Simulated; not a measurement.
C2H6N2SSi: several calculations on one system

### Relaxation

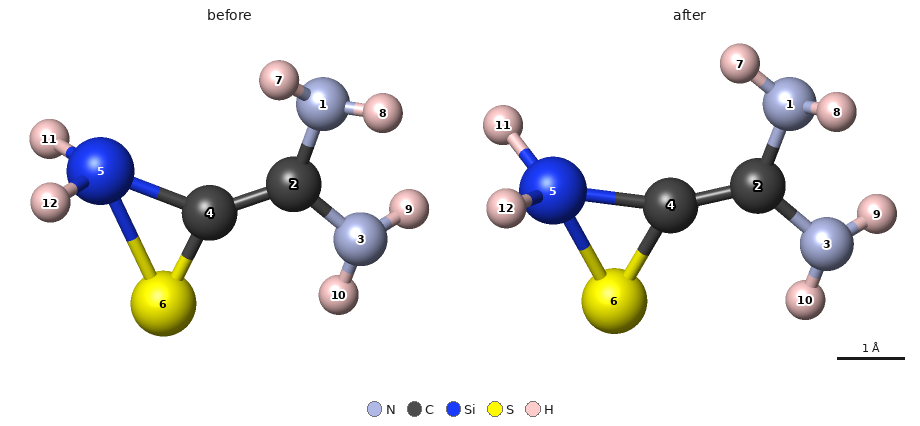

The structure of C2H6N2SSi before (left) and after (right) a relaxation, at one scale.

Style: ball-and-stick. Shown at a tilt.

The run was meant to prepare an end point of a later path (torsion) calculation, from a guessed geometry; whether the relaxed structure still is that end point isn't judged here.

All numbers below come from RKS B3LYP/6-31G*. Settings: no spin polarisation; force threshold 0.015 eV/Å; at most 40 steps.

> What changed between the two?

After 9 accepted moves (11 points after the start) the energy has fallen by 23.8 kcal/mol. Largest force component: 3.4 eV/Å at the start, 0.012 eV/Å at the end. The line search rejected the trial steps at points 4, 7 of the run, counted from 0. H7 moves most after the best rigid fit: 0.49 Å. Largest moves by element: H 0.49 Å, Si 0.32 Å, S 0.27 Å, N 0.13 Å, C 0.12 Å. Among the contacts that change: C4–S6 1.654 → 1.859 Å, Si5–S6 2.348 → 2.149 Å, N1–H8 0.971 → 1.018 Å, C2–N3 1.349 → 1.394 Å. Bond angles that change, for instance: C2–C4–Si5 139.1° → 157.4°, S6–Si5–H11 101.5° → 117.7°, S6–Si5–H12 102.3° → 118.1°. Among other motions, torsion angles change about N1–C2 by about 25°.

### Relaxation

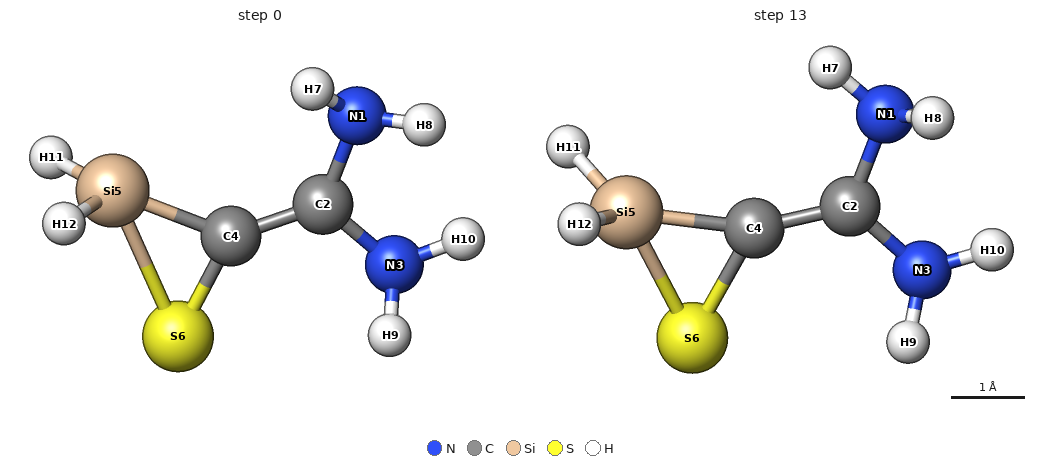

The structure of C2H6N2SSi before (left) and after (right) a relaxation, at one scale.

Style: ball-and-stick. Shown from a free direction.

The run was meant to prepare an end point of a later path (torsion) calculation, from a guessed geometry; whether the relaxed structure still is that end point isn't judged here.

The calculation used an electronic-structure code, RKS B3LYP/6-31G*.

The input:
```yaml
crystal:
  periodic: [false, false, false]
  atoms:
    - { symbol: "N", position_ang: [-0.2006, -1.6448, 0.6818] }
    - { symbol: C, position_ang: [0.1654, -0.3021, 0.6227] }
    - { symbol: "N", position_ang: [0.7701, 0.1425, 1.7432] }
    - { symbol: C, position_ang: [0.0647, 0.5135, -0.428] }
    - { symbol: Si, position_ang: [-0.6946, 0.55, -2.0158] }
    - { symbol: S, position_ang: [0.4147, 2.1133, -0.6595] }
    - { symbol: H, position_ang: [-0.193, -2.0634, -0.2266] }
    - { symbol: H, position_ang: [0.3663, -2.088, 1.3341] }
    - { symbol: H, position_ang: [1.66095, 0.65203, 1.57492] }
    - { symbol: H, position_ang: [0.96341, -0.60396, 2.42109] }
    - { symbol: H, position_ang: [-2.0224, 1.2095, -2.2051] }
    - { symbol: H, position_ang: [0.2047, 0.4442, -3.1711] }
basis:
  gaussian: { orbitals: "6-31G*" }
hamiltonian:
  xc: b3lyp
relax:
  f_tol: 0.015
  max_steps: 40
output:
  orbitals: {}
```

Command:
```bash
dft run input.yaml --threads 2 --pin off --max-ram 3072MiB --backend cpu --events-out ev --progress --plain --runs-dir out
```

Q: What changed between the two?

A: After 12 accepted moves (13 points after the start) the energy has fallen by 110.6 kJ/mol. The largest force component goes from 3.2 to 0.014 eV/Å. The line search rejected the trial step at point 12 of the run, counted from 0. The atom that moves furthest after the best rigid fit is H7 (0.59 Å). Largest moves by element: H 0.59 Å, Si 0.31 Å, N 0.15 Å, S 0.14 Å, C 0.12 Å. Near-neighbour distances that change, for instance: C4–S6 1.654 → 1.858 Å, Si5–S6 2.348 → 2.148 Å, N1–H8 0.971 → 1.019 Å, C2–N3 1.349 → 1.383 Å. Among the angles between lasting bonds that change: C2–C4–Si5 139.1° → 158.0°, S6–Si5–H11 101.5° → 117.7°, S6–Si5–H12 102.3° → 118.4°. Among other motions, torsion angles change about N1–C2 by about 30°.

### Path

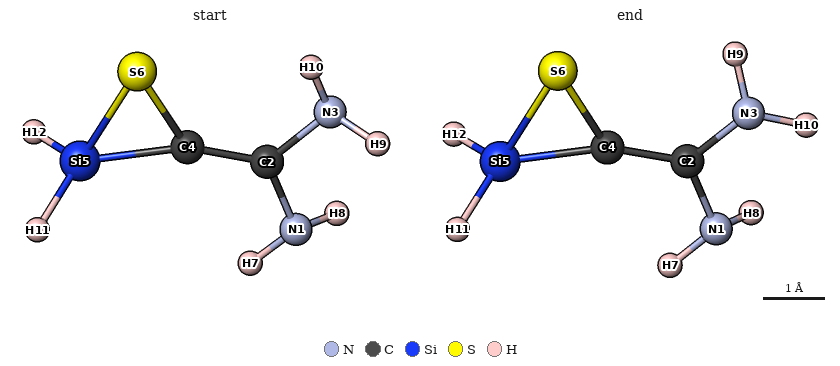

The two relaxed end points of a path for C₂H₆N₂SSi. A ball-and-stick model, seen from a free direction.

Theory: RKS B3LYP/6-31G*.

Run with 5 movable images; climbing image; force threshold 0.05 eV/Å; iteration limit 60.

Start:
```xyz
12

N    -0.2329   -1.6321    0.8081
C     0.1872   -0.2977    0.6883
N     0.8552    0.1510    1.8265
C    -0.0330    0.4537   -0.4077
Si   -0.5443    0.8226   -2.0759
S     0.2056    2.2767   -0.6822
H    -0.6502   -1.9865   -0.0450
H     0.5152   -2.2458    1.1229
H     0.4015   -0.1269    2.6917
H     1.0530    1.1449    1.8100
H    -1.9765    0.9041   -2.4528
H     0.2960    0.4808   -3.2499
```

End:
```xyz
12

N    -0.2456   -1.6140    0.8218
C     0.0917   -0.2505    0.7212
N     0.5690    0.2960    1.8983
C    -0.1128    0.4758   -0.3967
Si   -0.5412    0.8123   -2.0915
S     0.0528    2.3070   -0.6670
H    -0.6691   -1.9600   -0.0321
H     0.5473   -2.2013    1.0744
H     1.1840    1.0930    1.8167
H     0.7673   -0.3367    2.6593
H    -1.9486    0.8278   -2.5605
H     0.3821    0.4954   -3.2099
```

### Predict the minimum-energy path and its barrier.

The highest point, image 3, lies 9.3 kcal/mol above the start and 6.7 kcal/mol above the end; the end is at +2.6 kcal/mol relative to the start. The motion is a rotation about the C2–N3 bond by about 185°. No bond forms or breaks between the ends. Bond angles that change up to the highest image, for instance: H9–N3–H10 111.7° → 106.6°, N1–C2–N3 112.3° → 116.5°. The band is converged. At the top, the vibrational analysis gives one imaginary mode (258i cm⁻¹), as a transition state must have.

Energies of the converged images:

```json
{"image": "0", "path (Å)": "0.00", "E (kcal/mol)": "0.0"}
{"image": "1", "path (Å)": "0.72", "E (kcal/mol)": "2.5"}
{"image": "2", "path (Å)": "1.44", "E (kcal/mol)": "7.4"}
{"image": "3", "path (Å)": "2.16", "E (kcal/mol)": "9.3"}
{"image": "4", "path (Å)": "2.82", "E (kcal/mol)": "8.0"}
{"image": "5", "path (Å)": "3.48", "E (kcal/mol)": "4.6"}
{"image": "6", "path (Å)": "4.14", "E (kcal/mol)": "2.6"}
```

The geometry at the top of the path:

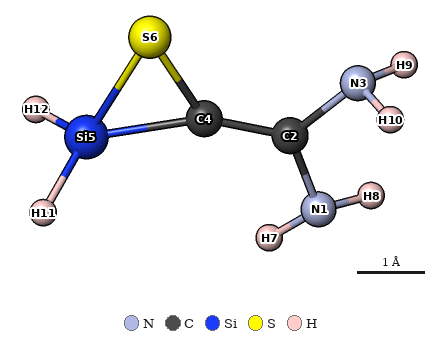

Wall times: B3LYP/6-31G* relaxation (2 runs, 12 atoms), 27 to 32 s each; B3LYP/6-31G* vibrational analysis, 1.8 min; B3LYP/6-31G* path search (12 atoms), 1.9 min. They ran on 2 threads of Intel Xeon 6975P-C (Granite Rapids). This isn't a like-for-like benchmark. The hosts were shared, and the program was a development build.
